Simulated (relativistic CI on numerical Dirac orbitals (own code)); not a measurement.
# Run report: Co³⁺, relativistic CI calculation

Co³⁺. Computed at this level: Dirac-Coulomb-Breit CI, KLI orbitals optimised for each configuration, model QED (radiative potential, 1s self-energy scaled to tabulated hydrogen-like ionisation energies), valence Slater integrals scaled by 0.8, multiplet model of core-to-valence dipole absorption in a parametric crystal field (relativistic CI on numerical Dirac orbitals, in-house).

## Input
```
atom Co  Z=27  charge=3  electrons=24
nucleus A=59  rms_radius_fm=3.7875
hamiltonian dirac-coulomb  breit=on  qed=on  c_scale=1
orbitals kli  potential=per-configuration
slater_scale 0.8
correlation none
mixing on
configurations
  [Ar] 3d6
  [He] 2s2 2p5 3s2 3p6 3d7
end
absorption L2,3 T=10 lorentz=0.6 gauss=0.3
crystal_field D3d 10Dq=25150 Dsigma=-860 Dtau=-360
```

The program writes its results to a structured record and prints no log; tables and figures of this report are taken from that record.

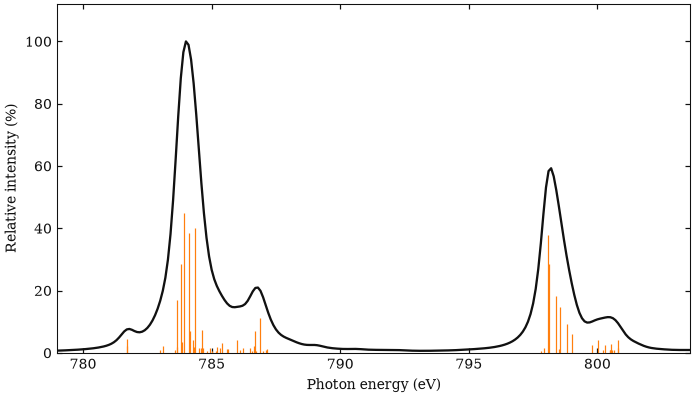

Fig. 1: L₂,₃ X-ray absorption of Co³⁺, [Ar] 3d⁶, in a field of D3d symmetry with 10Dq = 25,150, Dσ = −860, Dτ = −360 cm⁻¹. Sticks are the strongest transitions, on a scale of their own. Multiplet model: relativistic Dirac–Coulomb–Breit theory, one configuration a step, Slater integrals scaled by 0.8, 10 K, Voigt broadening (Lorentzian 0.6 eV, Gaussian 0.3 eV full widths), computed with a radial Dirac CI code. The main maxima lie at 781.8 eV (8), 784.0 eV (100), 786.8 eV (21), 798.2 eV (59) and 800.4 eV (11), heights in % of the largest; the centroid is at 789.5 eV. The lower edge holds 0.65 of the intensity (branching ratio, edges parted at 793 eV, split at the minimum of the curve and uncertain by about 0.02), and the core spin-orbit splitting of the orbitals is 15.4 eV. The ground state has S = 0.02.

## Summary

```tsv
quantity	value
outcome	converged
hardware	1 CPU thread, shared host
CPU time	0.6 s
```

## Remarks

To bear in mind: free-ion energies, so absolute edge positions are off by a few eV from solids.
